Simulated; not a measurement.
# Simulated scanning tunnelling microscopy of Ag(110)-(1x3)-Au, hollow site

Constant-current images of Ag(110)-(1x3)-Au, hollow site, simulated with r²SCAN, 6 × 20 k-points in the plane, at a sample bias of −1.5 V and +1.5 V. Heights count from the topmost atom.

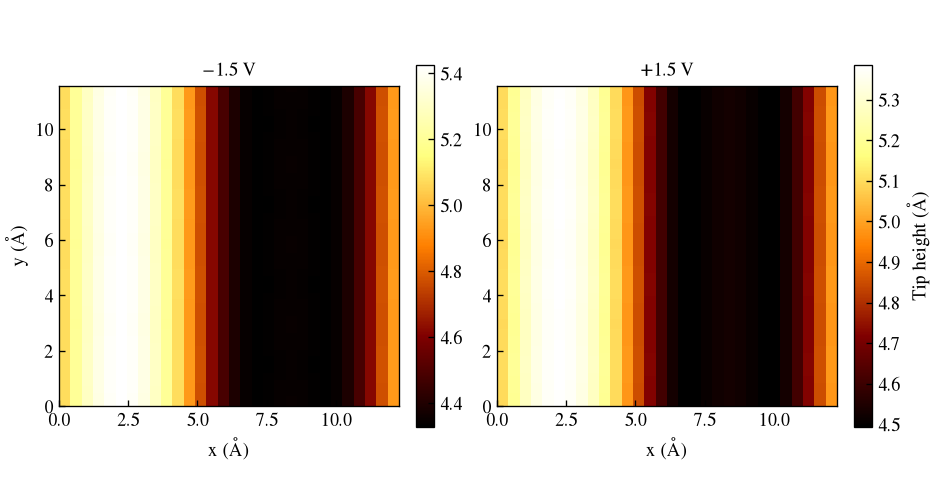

At −1.5 V, where electrons tunnel out of filled states of the sample, the tip stands highest along rows of Au atoms, and its height varies by 1.10 Å. At +1.5 V, where electrons tunnel into empty states of the sample, the tip stands highest along rows of Au atoms, and its height varies by 0.89 Å. Both polarities show the maximum at the same kind of site. The images rest on the density of states at the tip's centre (Tersoff–Hamann), without a real tip's shape or forces.

Cost of the run (SCF and DOS, r2SCAN, Ag15Au, 16 atoms, k-mesh 6×20×1, cutoff 500 eV): 6.4 min of wall time on 4 threads of AMD EPYC 9R14 (Zen 4), shared host.
